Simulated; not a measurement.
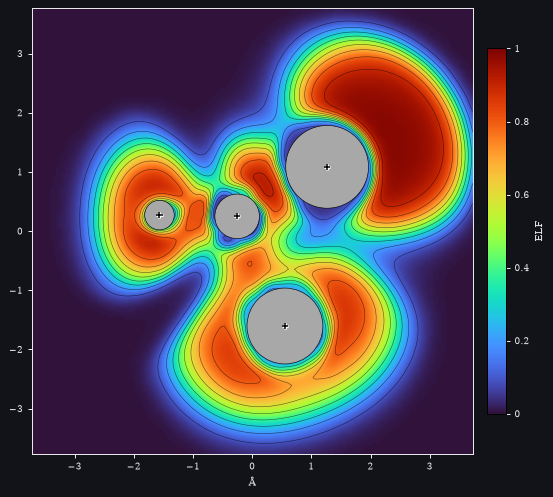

The ELF on a plane through atoms (crosses mark nuclei in the plane; grey discs cover the cores).

Level of theory: isolated molecule in a Gaussian basis; Kohn-Sham density functional theory, functional PBE0.

Candidates:
A. CBrFSi
B. CH7NSi2
C. C2H6N (doublet)

Q: Which system is this?

A: Candidate A: CBrFSi on the molecular plane, which holds C, Br, F and Si. C–F (1.31 Å): the ELF peaks at about 0.80 between the atoms; a polar covalent bond. C–Si (1.74 Å): the ELF peaks at about 0.90 between the atoms, as expected for localised, covalent bonding.

Cost: 3 timed runs behind this (inputs of 4 to 11 atoms) took 4.8 to 8.1 s of wall time each, on 1 to 2 threads of various Intel Xeon processors. The hosts were shared with other jobs. The program was a development build.
